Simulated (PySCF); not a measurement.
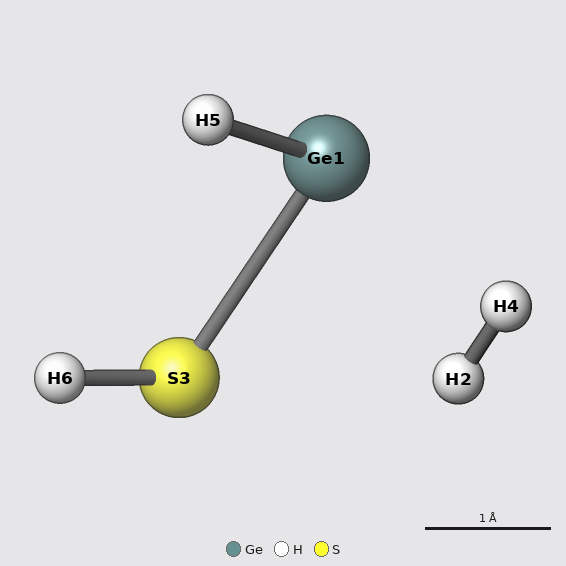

Computed geometry: PBE0-D4/def2-TZVP optimisation. No frequency run is at hand to confirm it as a minimum.

Which atoms are bonded, and how long are the bonds?

```json
{"bond": "Ge1–S3", "length (Å)": "2.230"}
{"bond": "Ge1–H5", "length (Å)": "1.594"}
{"bond": "H2–H4", "length (Å)": "0.749"}
{"bond": "S3–H6", "length (Å)": "1.342"}
```

Time and hardware: the PBE0-D4/def2-TZVP run behind this (6 atoms in its input) took 2 min of wall time on 4 threads of Arm Neoverse N1. The host was shared with other jobs, which can slow a run.
